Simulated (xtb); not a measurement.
## Run report: C₂H₃AlF₂O (charge +1), molecular dynamics (part 1 of 2)

System: C₂H₃AlF₂O, charge +1, multiplicity 2.
Method: GFN1-xTB, ALPB solvent toluene (xtb 6.7.1 later snapshot).

The geometry was optimised with GFN2-xTB.

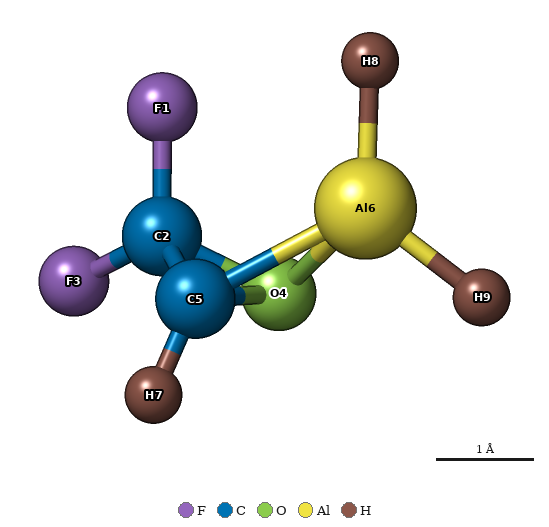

The structure as given in the input (ball-and-stick view, seen at a tilt; atoms are numbered from 1 in the order of the input). Sticks mark near contacts. Bond lengths as drawn: Al–C 2.01 Å, Al–H 1.53 Å, Al–O 1.94 Å, C–C 1.44 Å, C–F 1.33 to 1.34 Å, C–H 1.09 Å and C–O 1.35 to 1.55 Å.

### Input (geo.gen)
```
9 C
 F C O Al H
   1  1      0.62543600     -1.68050200     -0.41313900
   2  2      0.85443500     -0.38239400     -0.64176000
   3  1      1.78465900     -0.30090600     -1.59402000
   4  3     -0.24371100      0.38639900     -0.81243400
   5  2      0.68977500      0.59861300      0.40402600
   6  4     -1.19378600      0.05495800      0.84441700
   7  5      1.28713700      1.49568300      0.22617000
   8  5     -1.49605600     -1.40469900      1.18745200
   9  5     -2.21928900      1.18654800      0.78229000
```

### File xtb.inp
```
$md
   temp=500
   time=1
   step=4
   dump=40
   hmass=4
   shake=1
   sccacc=5
$gbsa
   gbsagrid=vtight
$end
```

Run as:
```bash
xtb geo.gen --gfn 1 -c 1 -u 1 --input xtb.inp --alpb toluene reference --md > run.log 2> xtb.err
```

### The program's output
```
* xtb version 6.7.1
   ID    Z sym.   atoms
    1    9 F      1, 3
    2    6 C      2, 5
    3    8 O      4
    4   13 Al     6
    5    1 H      7-9

           -------------------------------------------------
          |                Calculation Setup                |
           -------------------------------------------------

          program call               : xtb geo.gen --gfn 1 -c 1 -u 1 --input xtb.inp --alpb toluene reference --md
          coordinate file            : geo.gen
          omp threads                :                     1

molecular fragmentation (1/2 indicates fragments):
111111112
# atoms in fragment 1/2:     8     1
 fragment masses (1/2) :      107.02        1.01
CMA distance (Bohr)    :   5.781
constraining FC (au)   :  0.0500

           -------------------------------------------------
          |                 G F N 1 - x T B                 |
           -------------------------------------------------

      * Hamiltonian:
        H0-scaling (s, p, d)           1.850000    2.250000    2.000000
        zeta-weighting                 0.000000
      * Dispersion:
        s8                             2.400000
        a1                             0.630000
        a2                             5.000000
        s9                             0.000000
      * Repulsion:
        kExp                           1.500000
        rExp                           1.000000
      * Coulomb:
        alpha                          2.000000
        third order                    atomic
        anisotropic                    false
      * Halogen bond correction:
        rad-scale                      1.300000
        damping                        0.440000

      * Solvation model:               ALPB
        Solvent                        toluene
        Parameter file                 internal GFN1-xTB/ALPB
        Dielectric constant                2.3741E+00
        Reference state                gsolv=reference [X=1]
        Free energy shift                  2.0182E-03 Eh       1.2664E+00 kcal/mol
        Temperature                        5.0000E+02 K
        Density                            8.6700E-01 kg/L
        Solvent mass                       9.2140E+01 g/mol
        Interaction kernel             P16
        Born radius scaling (c1)           1.4996E+00
        Born radii integrator          GBOBC
        Born offset                        0.0000E+00 a0       0.0000E+00 AA
        H-bond correction              false
        Ion screening                  false
        Surface tension                    1.0000E-05 Eh       1.5569E+01 dyn/cm
        Grid points                              2030 per atom

          ...................................................
          :                      SETUP                      :
          :.................................................:
          :  # basis functions                  36          :
          :  # atomic orbitals                  35          :
          :  # shells                           19          :
          :  # electrons                        33          :
          :  # halogen bonds                     0          :
          :  max. iterations                   250          :
          :  Hamiltonian                  GFN1-xTB          :
          :  restarted?                      false          :
          :  GBSA solvation                   true          :
          :  PC potential                    false          :
          :  electronic temp.          300.0000000     K    :
          :  accuracy                    1.0000000          :
          :  -> integral cutoff          0.2500000E+02      :
          :  -> integral neglect         0.1000000E-07      :
          :  -> SCF convergence          0.1000000E-05 Eh   :
          :  -> wf. convergence          0.2000000E-04 e    :
          :  Broyden damping             0.4000000          :
          :  net charge                          1          :
          :  unpaired electrons                  1          :
          ...................................................

 iter      E             dE          RMSdq      gap      omega  full diag
   1    -21.4964974 -0.214965E+02  0.672E+00    6.03       0.0  T
   2    -21.6038545 -0.107357E+00  0.481E+00    5.62       1.0  T
   3    -21.6235765 -0.197220E-01  0.270E+00    5.69       1.0  T
   4    -21.6321729 -0.859639E-02  0.213E+00    6.03       1.0  T
   5    -21.6495648 -0.173918E-01  0.128E+00    6.04       1.0  T
   6    -21.6721853 -0.226206E-01  0.414E-01    6.16       1.0  T
   7    -21.6715570  0.628312E-03  0.459E-01    6.16       1.0  T
   8    -21.6708383  0.718663E-03  0.477E-01    6.17       1.0  T
   9    -21.6711640 -0.325678E-03  0.462E-01    6.18       1.0  T
  10    -21.6743200 -0.315594E-02  0.153E-01    6.18       1.0  T
  11    -21.6743768 -0.568255E-04  0.144E-01    6.17       1.0  T
  12    -21.6747124 -0.335668E-03  0.877E-03    6.18       3.8  T
  13    -21.6747123  0.117840E-06  0.672E-03    6.18       5.0  T
  14    -21.6747126 -0.256081E-06  0.552E-03    6.18       6.0  T
  15    -21.6747131 -0.517958E-06  0.196E-04    6.18     169.8  T
  16    -21.6747131  0.624976E-08  0.630E-04    6.18      52.9  T
  17    -21.6747131 -0.644711E-08  0.120E-04    6.18     276.8  T

   *** convergence criteria satisfied after 17 iterations ***

         #    Occupation            Energy/Eh            Energy/eV
      -------------------------------------------------------------
         1        2.0000           -1.0211179             -27.7860
       ...           ...                  ...                  ...
        11        2.0000           -0.6835874             -18.6014
        12        2.0000           -0.6813127             -18.5395
        13        2.0000           -0.6686281             -18.1943
        14        2.0000           -0.6484027             -17.6439
        15        2.0000           -0.6223724             -16.9356
        16        1.7710           -0.5888460             -16.0233
        17        1.2290           -0.5865394             -15.9606 (HOMO)
        18                         -0.3595158              -9.7829 (LUMO)
        19                         -0.3094707              -8.4211
        20                         -0.2400362              -6.5317
        21                         -0.2231785              -6.0730
        22                         -0.1933904              -5.2624
       ...                                ...                  ...
        35                          1.0443781              28.4190
      -------------------------------------------------------------
                  HL-Gap            0.2270236 Eh            6.1776 eV
             Fermi-level           -0.5303602 Eh          -14.4318 eV

 SCC (total)                   0 d,  0 h,  0 min,  0.007 sec
 SCC setup                      ...        0 min,  0.001 sec (  7.492%)
 Dispersion                     ...        0 min,  0.000 sec (  0.271%)
 classical contributions        ...        0 min,  0.000 sec (  0.074%)
 integral evaluation            ...        0 min,  0.001 sec ( 17.343%)
 iterations                     ...        0 min,  0.003 sec ( 43.557%)
 molecular gradient             ...        0 min,  0.002 sec ( 29.859%)
 printout                       ...        0 min,  0.000 sec (  1.265%)

         :::::::::::::::::::::::::::::::::::::::::::::::::::::
         ::                     SUMMARY                     ::
         :::::::::::::::::::::::::::::::::::::::::::::::::::::
         :: total energy             -21.585976519378 Eh    ::
         :: w/o Gsasa/hb/shift       -21.581095240959 Eh    ::
         :: gradient norm              0.063489251804 Eh/a0 ::
         :: HOMO-LUMO gap              6.177627286326 eV    ::
         ::.................................................::
         :: SCC energy               -21.674713100749 Eh    ::
         :: -> electrostatic           0.185670924354 Eh    ::
         :: -> Gsolv                  -0.057960634724 Eh    ::
         ::    -> Gelec               -0.053079356305 Eh    ::
         ::    -> Gsasa               -0.006899458610 Eh    ::
         ::    -> Ghb                  0.000000000000 Eh    ::
         ::    -> Gshift               0.002018180191 Eh    ::
         :: repulsion energy           0.091168664296 Eh    ::
         :: dispersion energy         -0.002432082925 Eh    ::
         :: halogen bond corr.         0.000000000000 Eh    ::
         :: add. restraining           0.000000000000 Eh    ::
         :: total charge               1.000000000000 e     ::
         :::::::::::::::::::::::::::::::::::::::::::::::::::::

           -------------------------------------------------
          |                Property Printout                |
           -------------------------------------------------

    * Orbital Energies and Occupations

         #    Occupation            Energy/Eh            Energy/eV
      -------------------------------------------------------------
         1        2.0000           -1.0211179             -27.7860
       ...           ...                  ...                  ...
         5        2.0000           -0.8144565             -22.1625
         6        2.0000           -0.7787933             -21.1920
         7        2.0000           -0.7679551             -20.8971
         8        2.0000           -0.7234921             -19.6872
         9        2.0000           -0.7114912             -19.3607
        10        2.0000           -0.7010301             -19.0760
        11        2.0000           -0.6835874             -18.6014
        12        2.0000           -0.6813127             -18.5395
        13        2.0000           -0.6686281             -18.1943
        14        2.0000           -0.6484027             -17.6439
        15        2.0000           -0.6223724             -16.9356
        16        1.7710           -0.5888460             -16.0233
        17        1.2290           -0.5865394             -15.9606 (HOMO)
        18                         -0.3595158              -9.7829 (LUMO)
        19                         -0.3094707              -8.4211
        20                         -0.2400362              -6.5317
        21                         -0.2231785              -6.0730
        22                         -0.1933904              -5.2624
        23                         -0.1864305              -5.0730
        24                         -0.1750567              -4.7635
        25                         -0.1739098              -4.7323
        26                         -0.1451354              -3.9493
        27                         -0.0850493              -2.3143
        28                         -0.0668997              -1.8204
       ...                                ...                  ...
        35                          1.0443781              28.4190
      -------------------------------------------------------------
                  HL-Gap            0.2270236 Eh            6.1776 eV
             Fermi-level           -0.5303602 Eh          -14.4318 eV

  Mulliken/CM5 charges         n(s)   n(p)   n(d)
     1     -0.18846 -0.20750   1.794  5.394  0.000
     2      0.65909  0.72529   0.945  2.396  0.000
     3     -0.17833 -0.19828   1.801  5.377  0.000
     4     -0.33969 -0.40280   1.694  4.646  0.000
     5      0.10830  0.10503   1.180  2.712  0.000
     6      0.62854  0.42931   1.197  0.978  0.197
     7      0.16690  0.23070   0.833  0.000  0.000
     8      0.09317  0.18023   0.907  0.000  0.000
     9      0.05047  0.13803   0.950  0.000  0.000

Wiberg/Mayer (AO) data.
largest (>0.10) Wiberg bond orders for each atom
```

Timing: the xtb run behind this (9 atoms in its input) took 1.3 s on one thread of Arm Neoverse V2. The host was shared with other jobs.
